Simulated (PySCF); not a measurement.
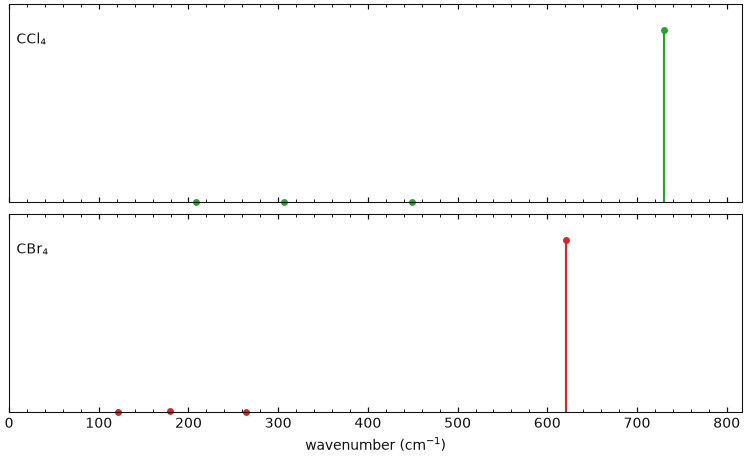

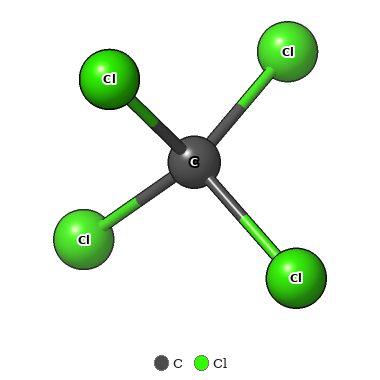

Harmonic infrared lines of CCl₄ and CBr₄, all Td singlets, each the lowest point that its search found (CCl₄ is drawn); the ligand atom changes down one group of the periodic table. PBE/def2-SVP, PySCF, unscaled, no spin-orbit coupling; each panel is scaled to its strongest line, degenerate modes are one line with their intensities summed, and dots on the axis are modes too weak to show or inactive.

**How do the bond length and the stretches change along the series?**

Mean bond length: CCl₄ 1.789, CBr₄ 1.957 Å, rising down the group. Highest t2 mode: CCl₄ 730, CBr₄ 620 cm⁻¹, falling down the group.

Caveats, for all or some of the runs: double-zeta basis on some or all atoms; no scalar relativity.

Run times: of two of the runs behind this (PySCF; inputs of 5 atoms), the shorter took 16 s of wall time and the longer 41 s, on 2 to 4 threads of Arm Neoverse V1 or Intel Xeon Platinum 8259CL (Skylake/Cascade Lake). The hosts were shared with other jobs.
